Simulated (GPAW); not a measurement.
# Polarising 2H-MoTe2 monolayer with a field along the normal

The dipole of the cell at several fields, atoms fixed. What does the strongest field give, and what length does the slope stand for?

**Method.** GPAW 26.7.0, plane waves (400 eV), PAW setups, PBE, 9×9 mesh, a dipole layer in the vacuum; geometry relaxed without an applied field with GPAW. The cell's area is 10.89 Å², and e/ε0 = 180.95 V Å.

What came out, but for one run:

```
field (V/Å)  dipole (e Å)
       −0.2       −0.0758
       −0.1       −0.0379
      −0.05       −0.0189
       0.05        0.0189
        0.1        0.0379
        0.2        0.0758
        0.3             ?
```

Q: What is the dipole at 0.3 V/Å?

**Working.** A line through the 6 points has the slope α = 0.379 e Å per V/Å and the intercept p₀ = 0.0000 e Å (r.m.s. residual 2.8e−05). At 0.3 V/Å it gives p = 0.0000 + 0.379 × 0.3 = 0.1137 e Å; the run gives 0.1137 e Å, so the response stays linear to 0.0 % of the induced part. Dividing by ε0 and the area: α/(ε0 A) = 0.379 × 180.95 / 10.89 = 6.29 Å, against 3.61 Å between the outer nuclei. For a gapped layer this length is t(1 − 1/ε), so it fixes ε only once a thickness t is chosen.

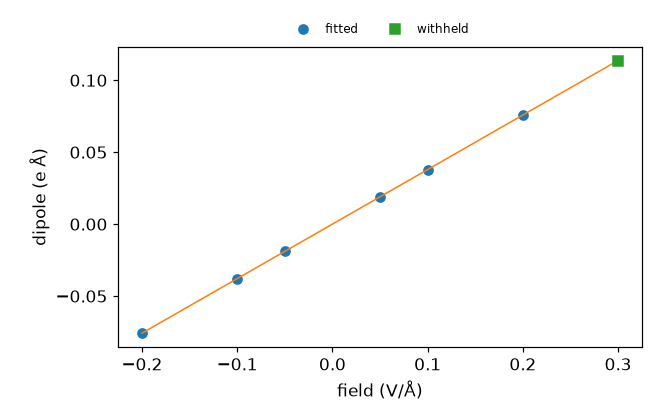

The line and the withheld run.

**Limits.** This is the electronic response alone; ions that move would add to it in polar layers. No run was spin-polarised, so magnetic states weren't tested. Spin-orbit coupling is left out, which matters for the heavier atoms here.

Measured cost of this study's runs, whether or not they are used above (GPAW, PBE, Te2Mo, 3 atoms, k-mesh 9×9), all on 1 thread of Arm Neoverse V2, shared host:

| run | cutoff | runs | wall time |
| --- | --- | --- | --- |
| relaxation | 600 eV | 1 | 3.8 min |
| whole script | 400 eV | 8 | 19 to 67 s each |

[Logs are printed without paths, hosts, clocks, repeated set-up lines and the standing remarks that a program may print on its own settings, such as how far it seeks lower states.]
